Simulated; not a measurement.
# ZrNbN2: one candidate of a structure search, part 2 of 3

Where does this trial cell of ZrNbN2 go when cell and atoms are let free?

DFT PBE, scalar-relativistic, plane waves, PAW.

## 3. A loose first relaxation

input.yaml

```yaml
crystal:
  lattice:
    - [3.11880175, 0.0, 0.0]
    - [0.0, 3.11880175, 0.0]
    - [0.0, 0.0, 6.6412236]
  atoms:
    - { symbol: Zr, position: [0.5, 0.5, 0.0] }
    - { symbol: Nb, position: [0.0, 0.0, 0.0] }
    - { symbol: "N", position: [0.0, 0.0, 0.2839712] }
    - { symbol: "N", position: [0.0, 0.0, 0.7160288] }
basis:
  ecutwfc: 420
kpoints:
  mp_grid: { grid: [6, 6, 4] }
hamiltonian:
  xc: pbe
scf:
  occupations: { method: gaussian, width: 0.1 }
  lower_state_search: "off"
output:
  forces: true
  stress: true
  eigenvalues: true
  populations: true
magnetization:
  spin_polarized: true
relax:
  adjacent_minimum: "off"
  f_tol: 0.04
  max_steps: 70
  cell: { stress_tol: 0.4 }
```

Started as:

```
$ dft run input.yaml --threads 1 --pin off --max-ram 2560MiB --backend cpu --events-out ev --progress --plain --runs-dir out
```

Standard output:

```text
Warning: RAYON_NUM_THREADS=1 ignored (pool sized by the plan → 1); use --threads N
band count auto-derived: 24 (N_el = 35.0; filled up to band 18; 22 by the electrons, moments and atoms)
Engine: dft, x86_64-unknown-linux-gnu
Pseudopotentials: kind: paw
Pseudopotential: Zr, paw, valence charge 12, recommended cutoff 420 eV (normal), Zr.paw
Pseudopotential: Nb, paw, valence charge 13, recommended cutoff 420 eV (normal), Nb.paw
Pseudopotential: N, paw, valence charge 5, recommended cutoff 420 eV (normal), N.paw
Functional definition: PBE
  parameter kappa = 0.804
  parameter beta = 0.06672455060314922
  exchange = pbe_x(kappa = kappa, mu = beta*pi^2/3)
  correlation = pbe_c(beta = beta)
Crystal: 4 atoms, lattice volume = 64.599 Å³
Basis set: ecut = 420 eV, 1295 PW (Γ), exchange–correlation on 48×48×90 points (8 copies of the dense FFT grid, shifted against one another)
Bands: 24, of which v1, the nominal top of the filled ones, is band 18 counted from 1 (17 counted from 0)
Symmetry: 16 space group operations
Space group: P4/mmm (ITA 123), of the structure as read, at distance tolerance 4.0e-5 Å
k-points: 30 of 144
Non-local potential: Zr, projectors of the file, l = 0: 3, l = 1: 2, l = 2: 2, l = 3: 2
Non-local potential: Nb, projectors of the file, l = 0: 3, l = 1: 2, l = 2: 2, l = 3: 1
Non-local potential: N, projectors of the file, l = 0: 2, l = 1: 2, l = 2: 1
PAW form: soft (Blöchl's): semilocal exchange-correlation on the pseudo side does not see the compensation charge
PAW one-centre angular grid: Zr, 590 points (default); XC on 64 Gauss nodes
PAW one-centre angular grid: Nb, 590 points (default); XC on 64 Gauss nodes
PAW one-centre angular grid: N, 110 points (default); XC on 64 Gauss nodes
Initial density: superposition of atomic densities (chi_scale 0.1, normalization cell, long waves kept (reshape's long-wave potential 0.67 eV rms))
Initial wavefunctions: pseudopotential atomic-orbital guess
Functional: x = pbe(κ = 0.804, μ = 0.2195149727645171), c = pbe(β = 0.06672455060314922)
SCF iter   1: F=—  HF=-9515.225862 eV  |F-HF|=—  |Δ(HF+E_count)|=         —  Δρ=1.60e-1 (↑1.60e-1 ↓1.60e-1)  dr2=2.40e2  dr2_m=0.00e0  M=0.000 μB ∫|m|=0.000 μB  β_m=0.30  ethr=3.10e-3  ⟨swp⟩=7.9  Hψ=4188  notcnv=0
preconditioner: auto → Kerker (q_TF=auto, 2.463 Å⁻¹)  [metal: Δε(μ)=0.029 eV  Ē_g=8.137 eV  σ=0.100 eV  W_gap=0.16  n_scr=16 (ndim 8)  ℏωp=20.1 eV  f_vac=0.112  D(μ)=4.56/eV (n_scr^D=54)]
spin=Collinear: Kerker preconditioning applied to the charge; magnetization (m = ρ↑ − ρ↓) channel mixes plain (no charge-response kernel on spin).
SCF iter   2: F=—  HF=-9494.192261 eV  |F-HF|=—  |Δ(HF+E_count)|=    2.10e1  Δρ=4.17e-2 (↑4.17e-2 ↓4.17e-2)  dr2=2.73e1  dr2_m=0.00e0  M=0.000 μB ∫|m|=0.000 μB  β_m=0.34  ethr=3.10e-3  ⟨swp⟩=4.3  Hψ=2088  notcnv=0  defer=30
SCF iter   3: F=—  HF=-9492.033567 eV  |F-HF|=—  |Δ(HF+E_count)|=    2.16e0  Δρ=3.10e-2 (↑3.10e-2 ↓3.10e-2)  dr2=6.22e0  dr2_m=0.00e0  M=0.000 μB ∫|m|=0.000 μB  β_m=0.67  ethr=3.10e-3  ⟨swp⟩=3.1  Hψ=1396  notcnv=0  defer=33
SCF iter   4: F=—  HF=-9490.962614 eV  |F-HF|=—  |Δ(HF+E_count)|=    1.07e0  Δρ=4.07e-2 (↑4.07e-2 ↓4.07e-2)  dr2=1.09e1  dr2_m=0.00e0  M=0.000 μB ∫|m|=0.000 μB  β_m=0.55  ethr=3.10e-3  ⟨swp⟩=3.4  Hψ=1913  notcnv=0  defer=39
SCF iter   5: F=—  HF=-9489.914128 eV  |F-HF|=—  |Δ(HF+E_count)|=    1.05e0  Δρ=1.52e-2 (↑1.52e-2 ↓1.52e-2)  dr2=1.34e0  dr2_m=0.00e0  M=0.000 μB ∫|m|=0.000 μB  β_m=0.77  ethr=3.10e-3  ⟨swp⟩=2.3  Hψ=1134  notcnv=0  defer=42
SCF iter   6: F=—  HF=-9489.910109 eV  |F-HF|=—  |Δ(HF+E_count)|=   4.02e-3  Δρ=1.85e-2 (↑1.85e-2 ↓1.85e-2)  dr2=1.87e0  dr2_m=0.00e0  M=0.000 μB ∫|m|=0.000 μB  β_m=0.83  ethr=3.10e-3  ⟨swp⟩=2.6  Hψ=1290  notcnv=0  defer=39
SCF iter   7: F=—  HF=-9486.747624 eV  |F-HF|=—  |Δ(HF+E_count)|=    3.16e0  Δρ=6.79e-2 (↑6.79e-2 ↓5.81e-2)  dr2=5.51e-1  dr2_m=2.26e0  M=4.171 μB ∫|m|=4.171 μB  ethr=3.10e-3  ⟨swp⟩=1.8  Hψ=775  notcnv=0  defer=38
Mixer restart at iter 7: flushing history
SCF iter   8: F=—  HF=-9489.330642 eV  |F-HF|=—  |Δ(HF+E_count)|=         —  Δρ=3.06e-2 (↑2.73e-2 ↓3.06e-2)  dr2=9.13e-2  dr2_m=4.79e-1  M=1.733 μB ∫|m|=1.803 μB  β_m=0.83  ethr=1.57e-3  ⟨swp⟩=4.5  Hψ=3660  notcnv=0  defer=70
SCF iter   9: F=—  HF=-9489.734895 eV  |F-HF|=—  |Δ(HF+E_count)|=   4.04e-1  Δρ=1.12e-2 (↑1.12e-2 ↓1.01e-2)  dr2=6.32e-2  dr2_m=6.28e-2  M=1.354 μB ∫|m|=1.453 μB  β_m=0.91  ethr=2.61e-4  ⟨swp⟩=2.1  Hψ=2746  notcnv=0  defer=65
SCF iter  10: F=—  HF=-9489.812929 eV  |F-HF|=—  |Δ(HF+E_count)|=   7.80e-2  Δρ=1.01e-2 (↑5.83e-3 ↓1.01e-2)  dr2=2.20e-1  dr2_m=1.16e-2  M=1.190 μB ∫|m|=1.299 μB  β_m=0.76  ethr=1.81e-4  ⟨swp⟩=2.1  Hψ=2257  notcnv=0  defer=67
SCF iter  11: F=—  HF=-9489.806711 eV  |F-HF|=—  |Δ(HF+E_count)|=   6.22e-3  Δρ=5.53e-3 (↑5.53e-3 ↓3.23e-3)  dr2=2.82e-2  dr2_m=9.61e-3  M=1.017 μB ∫|m|=1.181 μB  β_m=0.85  ethr=1.81e-4  ⟨swp⟩=2.0  Hψ=2506  notcnv=0  defer=68
SCF iter  12: F=—  HF=-9489.815550 eV  |F-HF|=—  |Δ(HF+E_count)|=   8.84e-3  Δρ=4.36e-3 (↑4.36e-3 ↓2.33e-3)  dr2=1.86e-2  dr2_m=5.82e-3  M=0.900 μB ∫|m|=1.089 μB  β_m=0.93  ethr=8.07e-5  ⟨swp⟩=2.1  Hψ=1793  notcnv=0  defer=68
SCF iter  13: F=—  HF=-9489.824436 eV  |F-HF|=—  |Δ(HF+E_count)|=   8.89e-3  Δρ=1.00e-3 (↑1.00e-3 ↓5.52e-4)  dr2=8.80e-4  dr2_m=3.03e-4  M=0.736 μB ∫|m|=0.947 μB  β_m=0.96  ethr=5.32e-5  ⟨swp⟩=2.1  Hψ=1916  notcnv=0  defer=68
SCF iter  14: F=—  HF=-9489.824858 eV  |F-HF|=—  |Δ(HF+E_count)|=   4.22e-4  Δρ=2.72e-4 (↑2.72e-4 ↓2.23e-4)  dr2=1.06e-5  dr2_m=3.37e-5  M=0.725 μB ∫|m|=0.914 μB  β_m=0.98  ethr=2.52e-6  ⟨swp⟩=2.0  Hψ=1979  notcnv=0  defer=68
SCF iter  15: F=—  HF=-9489.825001 eV  |F-HF|=—  |Δ(HF+E_count)|=   1.43e-4  Δρ=1.58e-4 (↑1.58e-4 ↓9.76e-5)  dr2=3.81e-5  dr2_m=6.09e-6  M=0.716 μB ∫|m|=0.896 μB  β_m=0.99  ethr=3.04e-8  ⟨swp⟩=3.0  Hψ=2905  notcnv=0  defer=68
SCF iter  16: F=—  HF=-9489.825005 eV  |F-HF|=—  |Δ(HF+E_count)|=   4.64e-6  Δρ=3.06e-5 (↑1.24e-5 ↓3.06e-5)  dr2=9.15e-7  dr2_m=2.17e-7  M=0.719 μB ∫|m|=0.896 μB  β_m=1.00  ethr=3.04e-8  ⟨swp⟩=2.1  Hψ=1915  notcnv=0  defer=68
SCF iter  17: F=—  HF=-9489.825006 eV  |F-HF|=—  |Δ(HF+E_count)|=   3.13e-7  Δρ=1.03e-5 (↑3.64e-6 ↓1.03e-5)  dr2=1.29e-7  dr2_m=2.32e-8  M=0.719 μB ∫|m|=0.896 μB  β_m=1.00  ethr=2.61e-9  ⟨swp⟩=2.1  Hψ=1882  notcnv=0  defer=68
iter 18 did not close the SCF: its close was put off until two iterations running show no level that it waits for move by more than its bar (scf_convergence_deferred on its scf_iter line)
SCF iter  18: F=-9489.825006 eV  HF=-9489.825006 eV  |F-HF|=3.57e-8  |Δ(HF+E_count)|=   3.77e-8  Δρ=2.77e-6 (↑2.06e-6 ↓2.77e-6)  dr2=5.38e-8  dr2_m=4.63e-10  M=0.719 μB ∫|m|=0.895 μB  β_m=1.00  ethr=2.86e-10  ⟨swp⟩=9.8  Hψ=6873  notcnv=0
iter 19 did not close the SCF: its close was put off until two iterations running show no level that it waits for move by more than its bar (scf_convergence_deferred on its scf_iter line)
SCF iter  19: F=-9489.825006 eV  HF=-9489.825006 eV  |F-HF|=7.26e-10  |Δ(HF+E_count)|=   3.36e-9  Δρ=1.56e-6 (↑1.56e-6 ↓8.41e-7)  dr2=2.28e-9  dr2_m=6.32e-10  M=0.719 μB ∫|m|=0.895 μB  β_m=1.00  ethr=1.54e-10  ⟨swp⟩=2.5  Hψ=3801  notcnv=0
SCF iter  20: F=-9489.825006 eV  HF=-9489.825006 eV  |F-HF|=2.24e-9  |Δ(HF+E_count)|=   1.79e-9  Δρ=6.87e-7 (↑5.25e-7 ↓6.87e-7)  dr2=2.70e-9  dr2_m=2.19e-11  M=0.719 μB ∫|m|=0.895 μB  ethr=6.52e-12  ⟨swp⟩=1.0  Hψ=3616  notcnv=0
SCF 1 converged in 20 iterations: F = -9489.825006 eV  dr2 = 2.70e-9
relax step   1: F+E_penalty+E_count = -9489.82500574 eV  Δ(F+E_penalty+E_count) = +0.000e0 eV  max|allowed force component| = 4.055e-1 eV/Å  Δτ_max = 0.0000 Å  P = +60.828 GPa  Ω = 64.599 Å³  (20 SCF iters, dr2 threshold 1.00e-7 eV, accepted)
[... from here on, the SCF cycles and remarks between the steps are left out ...]
relax step   2: F+E_penalty+E_count = -9492.80821623 eV  Δ(F+E_penalty+E_count) = -2.983e0 eV  max|allowed force component| = 2.376e-2 eV/Å  Δτ_max = 0.0073 Å  P = +37.008 GPa  Ω = 70.887 Å³  energy of the carried Pulay correction = -1.166e-2 eV  (20 SCF iters, dr2 threshold 4.00e-7 eV, accepted)
relax step   3: F+E_penalty+E_count = -9494.84519645 eV  Δ(F+E_penalty+E_count) = -2.037e0 eV  max|allowed force component| = 8.040e-2 eV/Å  Δτ_max = 0.0111 Å  P = +20.819 GPa  Ω = 76.706 Å³  energy of the carried Pulay correction = -2.154e-2 eV  (17 SCF iters, dr2 threshold 4.00e-7 eV, accepted)
relax step   4: F+E_penalty+E_count = -9496.14152727 eV  Δ(F+E_penalty+E_count) = -1.296e0 eV  max|allowed force component| = 9.529e-1 eV/Å  Δτ_max = 0.0275 Å  P = +11.526 GPa  Ω = 81.079 Å³  energy of the carried Pulay correction = -2.844e-2 eV  (10 SCF iters, dr2 threshold 4.00e-7 eV, accepted)
relax step   5: F+E_penalty+E_count = -9496.98239060 eV  Δ(F+E_penalty+E_count) = -8.409e-1 eV  max|allowed force component| = 1.426e0 eV/Å  Δτ_max = 0.1167 Å  P = +3.693 GPa  Ω = 82.280 Å³  energy of the carried Pulay correction = -3.027e-2 eV  (11 SCF iters, dr2 threshold 4.00e-7 eV, accepted)
relax step   6: F+E_penalty+E_count = -9497.80861730 eV  Δ(F+E_penalty+E_count) = -8.262e-1 eV  max|allowed force component| = 3.423e0 eV/Å  Δτ_max = 0.1402 Å  P = -1.907 GPa  Ω = 80.438 Å³  energy of the carried Pulay correction = -2.745e-2 eV  (11 SCF iters, dr2 threshold 4.00e-7 eV, accepted)
relax step   7: F+E_penalty+E_count = -9499.75786702 eV  Δ(F+E_penalty+E_count) = -1.949e0 eV  max|allowed force component| = 6.273e0 eV/Å  Δτ_max = 0.1710 Å  P = -3.354 GPa  Ω = 77.149 Å³  energy of the carried Pulay correction = -2.226e-2 eV  (11 SCF iters, dr2 threshold 4.00e-7 eV, accepted)
relax step   8: F+E_penalty+E_count = -9501.49552353 eV  Δ(F+E_penalty+E_count) = -1.738e0 eV  max|allowed force component| = 3.325e-1 eV/Å  Δτ_max = 0.1949 Å  P = +6.104 GPa  Ω = 74.555 Å³  energy of the carried Pulay correction = -1.798e-2 eV  (12 SCF iters, dr2 threshold 4.00e-7 eV, accepted)
relax step   9: F+E_penalty+E_count = -9501.62968957 eV  Δ(F+E_penalty+E_count) = -1.342e-1 eV  max|allowed force component| = 9.849e-1 eV/Å  Δτ_max = 0.0467 Å  P = -3.391 GPa  Ω = 78.536 Å³  energy of the carried Pulay correction = -2.448e-2 eV  (10 SCF iters, dr2 threshold 4.00e-7 eV, accepted)
relax step  10: F+E_penalty+E_count = -9501.66634765 eV  Δ(F+E_penalty+E_count) = -3.666e-2 eV  max|allowed force component| = 1.791e0 eV/Å  Δτ_max = 0.0394 Å  P = -1.684 GPa  Ω = 76.203 Å³  energy of the carried Pulay correction = -2.071e-2 eV  (9 SCF iters, dr2 threshold 4.00e-7 eV, accepted)
relax step  11: F+E_penalty+E_count = -9501.65374057 eV  Δ(F+E_penalty+E_count) = +1.261e-2 eV  max|allowed force component| = 1.492e0 eV/Å  Δτ_max = 0.0190 Å  P = +4.930 GPa  Ω = 73.971 Å³  energy of the carried Pulay correction = -1.700e-2 eV  (9 SCF iters, dr2 threshold 4.00e-7 eV, rejected (line search))
relax step  12: F+E_penalty+E_count = -9501.69326703 eV  Δ(F+E_penalty+E_count) = -2.692e-2 eV  max|allowed force component| = 3.485e-2 eV/Å  Δτ_max = 0.0154 Å  P = -0.027 GPa  Ω = 76.037 Å³  energy of the carried Pulay correction = -2.044e-2 eV  (10 SCF iters, accepted)
relax step  13: F+E_penalty+E_count = -9502.04936514 eV  Δ(F+E_penalty+E_count) = -3.561e-1 eV  max|allowed force component| = 1.831e-1 eV/Å  Δτ_max = 0.0000 Å  P = +3.942 GPa  Ω = 76.037 Å³  stress off target by 6.07e0 GPa  SCF on the basis re-selected at this cell (its energy is not comparable with the rows above)  (9 SCF iters)
relax step  14: F+E_penalty+E_count = -9502.12058347 eV  Δ(F+E_penalty+E_count) = -7.122e-2 eV  max|allowed force component| = 8.433e-2 eV/Å  Δτ_max = 0.0020 Å  P = +1.651 GPa  Ω = 78.868 Å³  energy of the carried Pulay correction = -5.626e-3 eV  (8 SCF iters, dr2 threshold 4.00e-7 eV, accepted)
relax step  15: F+E_penalty+E_count = -9502.12809617 eV  Δ(F+E_penalty+E_count) = -7.513e-3 eV  max|allowed force component| = 2.753e-2 eV/Å  Δτ_max = 0.0019 Å  P = +0.072 GPa  Ω = 80.660 Å³  energy of the carried Pulay correction = -9.851e-3 eV  (8 SCF iters, dr2 threshold 4.00e-7 eV, accepted)
relax step  16: F+E_penalty+E_count = -9502.13930001 eV  Δ(F+E_penalty+E_count) = -1.120e-2 eV  max|allowed force component| = 2.558e-2 eV/Å  Δτ_max = 0.0000 Å  P = +0.103 GPa  Ω = 80.660 Å³  stress off target by 2.59e-1 GPa  SCF on the basis re-selected at this cell (its energy is not comparable with the rows above)  (6 SCF iters)
basis re-selected at this cell: Δ(F+E_penalty+E_count) = -1.120e-2 eV, ΔP = +0.031 GPa vs the last step (what re-selecting the basis moved, of the pressure what is left beyond the Pulay correction that the steps carried, after the strain that the cell walked since its last selection, with what the two solves' SCF thresholds leave and, on support functions, any second-order correction that the steps lacked; it is no measure of the basis error at this ecutwfc). This SCF's stress stands 2.59e-1 GPa from its target on what of the cell is left free (relax.cell.stress_tol is 4.00e-1 GPa) and its largest allowed force component is 2.56e-2 eV/Å (relax.f_tol is 4.00e-2 eV/Å): within both
SCF converged after 6 iterations
Magnetization: -0.0000 μB (17.5000 up, 17.5000 down)
Absolute magnetization: 0.0000 μB (∫|ρ↑−ρ↓|, with the PAW one-centre terms)
Spin contamination: 0.0000 ħ² per cell (⟨S²⟩ above its minimum at these occupations)
Per-site moments (μB) at R_I (Å): [(-1.394583277677682e-8, 1.1384605357647246), (-1.7170681158372288e-8, 0.8475316822665373), (1.3912396970888434e-10, 0.4889992119101473), (1.391239643457207e-10, 0.4889992119101473)]
Free energy (F): -9502.139300 eV
Harris-Foulkes:  -9502.139300 eV  (|F-HF|=1.25e-9)
Internal energy: -9502.123650 eV  (E = F + TS)
E sigma→0 (E₀):  -9502.131475 eV
Entropy (-TS):   -0.015650 eV (-3.912 meV/atom)
Fermi energy:    8.944302 eV
--- Per-component energies (eV) ---
  E_band       = -362.669694
  E_kinetic    = 985.211570
  E_local      = -2796.765788  (includes V_loc(G=0)·N_el)
  E_nonlocal   = 296.234426
  E_hartree    = 965.448257
  E_xc         = -453.091568
  E_vxc        = -550.784031  (∫ρ·V_xc dr)
  E_paw        = -6282.898651  (= ΣΔE_a)
  E_vpaw       = -227.463157  (= ΣTr[D̂ρ^β])
  E_aug_tail   = 0.000226  (compensation charges beyond the density's cutoff)
  E_ewald      = -2216.262122
  E_smearing   = -0.015650  (= −TS)
  E_closure    = 0.000000  (closes the sum)
  Σ components = -9502.139300   (vs F -9502.139300, Δ=0.00e0)
--- Forces (eV/Å), atoms counted from 1 ---
  atom   1  Zr     0.00000000    -0.00000000     0.00000000
  atom   2  Nb     0.00000000     0.00000000     0.00000000
  atom   3  N     -0.00000000    -0.00000000    -0.02557792
  atom   4  N      0.00000000     0.00000000     0.02557792
  max |Σ_I F_I| component: 6.94e-18 eV/Å
--- Stress (GPa, compression-positive) ---
        0.259029       0.000000      -0.000000
        0.000000       0.259029      -0.000000
       -0.000000      -0.000000      -0.207967
  P = ⅓ Tr σ = 0.1034 GPa (1.034 kbar)
--- Band table (eV; the first three rows and the last of 60) ---
  k-point 0 ↑: bands = ["-45.4017", "-40.3669", "-21.7935", "-21.6207", "-21.6207", "-18.7524", "-18.1253", "-18.1253", "-13.2233", "-1.1474", "0.5342", "2.6191", "2.6191", "5.1773", "5.6574", "6.7363", "7.2911", "7.2911", "9.1453", "11.3362", "11.3362", "12.8061", "13.7982", "13.7982"]
  k-point 1 ↑: bands = ["-45.4017", "-40.3669", "-21.8000", "-21.6206", "-21.6206", "-18.7529", "-18.1252", "-18.1252", "-13.1667", "-2.0782", "1.7101", "2.4820", "2.4820", "5.2127", "5.6694", "6.7386", "7.9597", "7.9597", "9.4591", "11.0068", "11.0068", "11.8020", "12.9983", "12.9983"]
  k-point 2 ↑: bands = ["-45.4017", "-40.3669", "-21.8065", "-21.6205", "-21.6205", "-18.7535", "-18.1252", "-18.1252", "-13.1087", "-2.6370", "2.3597", "2.3597", "2.5467", "5.2418", "5.6814", "6.7409", "9.1629", "9.1629", "10.0283", "10.0283", "10.1178", "10.7411", "12.4338", "12.4338"]
  k-point 29 ↓: bands = ["-45.3922", "-40.3690", "-21.7890", "-21.7220", "-21.7220", "-18.7533", "-18.1057", "-18.1057", "-13.0655", "-2.4754", "1.8617", "1.8617", "2.8197", "7.3806", "7.4170", "8.0878", "8.0878", "8.8198", "8.8198", "10.4263", "10.9764", "11.6607", "12.7342", "12.8840"]
--- Relaxed structure (14 steps of the walk, 13 accepted, 2 SCFs on fresh bases) ---
  F+E_penalty+E_count = -9502.13930001 eV   max|allowed force component| = 2.558e-2 eV/Å   (the final SCF, on the basis selected at the relaxed cell)
  cell:  # Å, volume = 80.6602 Å³
    - [3.903094133103064, -6.3622291125239164e-34, -3.5857649565512994e-33]
    - [1.1601711911073025e-33, 3.903094133103064, 2.947209074183873e-34]
    - [-1.5206426549781008e-32, 6.275831561786218e-34, 5.294697155013871]
  atoms:
    - { symbol: Zr, position: [0.49999999999999994, 0.49999999999999994, 1.0448216054504216e-18] }
    - { symbol: Nb, position: [-7.370442403863618e-33, -1.736027940822932e-34, 1.0448216054504216e-18] }
    - { symbol: N, position: [3.727092696952246e-33, -4.5002548010042996e-35, 0.38805283850738165] }
    - { symbol: N, position: [5.49668136932651e-33, -5.465133552308405e-35, 0.6119471614926185] }
--- Löwdin populations: 4 sites ---
  site symbol       q [e]    m [muB]
     0     Zr     11.4310    -0.0000
     1     Nb     13.0828    -0.0000
     2      N      5.1545     0.0000
     3      N      5.1545     0.0000
  spilling = 0.005062 (of n_electrons = 35.000000)
```

Run time: 1.7 min. Hardware: 1 thread of Intel Xeon Platinum 8375C at 2.90GHz (Ice Lake), shared host; peak memory 0.45 GiB.

The steps of the relaxation:

```
step  energy from step 1 (eV/cell)  largest force component (eV/Å)  pressure (GPa)  volume (Å³)
   1                        0.0000                          0.4055           60.83        64.60
   2                       -2.9832                          0.0238           37.01        70.89
   3                       -5.0202                          0.0804           20.82        76.71
   4                       -6.3165                          0.9529           11.53        81.08
   5                       -7.1574                          1.4258            3.69        82.28
   6                       -7.9836                          3.4234           -1.91        80.44
   7                       -9.9329                          6.2726           -3.35        77.15
   8                      -11.6705                          0.3325            6.10        74.55
   9                      -11.8047                          0.9849           -3.39        78.54
  10                      -11.8413                          1.7907           -1.68        76.20
  11                      -11.8287                          1.4925            4.93        73.97
  12                      -11.8683                          0.0349           -0.03        76.04
  13                      -12.2244                          0.1831            3.94        76.04
  14                      -12.2956                          0.0843            1.65        78.87
  15                      -12.3031                          0.0275            0.07        80.66
  16                      -12.3143                          0.0256            0.10        80.66
```

Step 1 is the start. Steps 13, 16 each repeat the geometry before them on a plane-wave basis chosen anew, so the energy can jump there without any move. Step 11 was tried and not accepted.

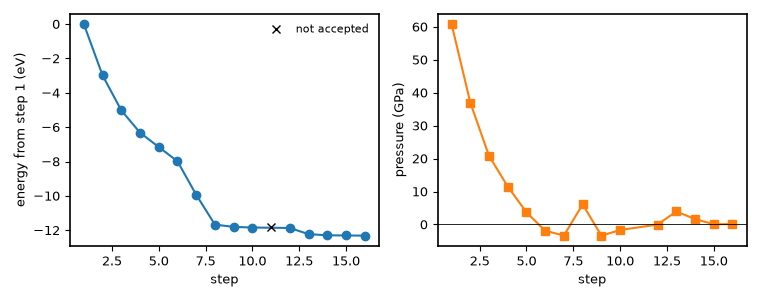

Energy and pressure along the relaxation.

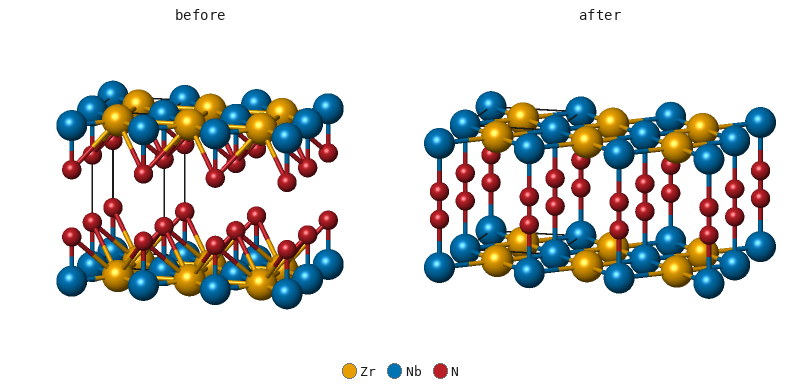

Before and after, at one scale.

|  | before | after | change |
| --- | --- | --- | --- |
| a (Å) | 3.119 | 3.903 | +25.1 % |
| b (Å) | 3.119 | 3.903 | +25.1 % |
| c (Å) | 6.641 | 5.295 | -20.3 % |
| volume (Å³/atom) | 16.15 | 20.17 | +24.9 % |
| shortest distance (Å) | 1.886 | 1.185 | -37.1 % |
| space group (0.01 Å) | P4/mmm | P4/mmm | same |

The run keeps the 16 symmetry operations of the start, so it could not have lowered the symmetry.

By site:

```csv
atom,Löwdin electrons
Zr1,11.43
Nb2,13.08
N3,5.15
N4,5.15
```

The Löwdin counts miss 0.18 of the 35 electrons, which the atomic orbitals do not span, so they are no charges.

(Part 2 of 3 ends here.)
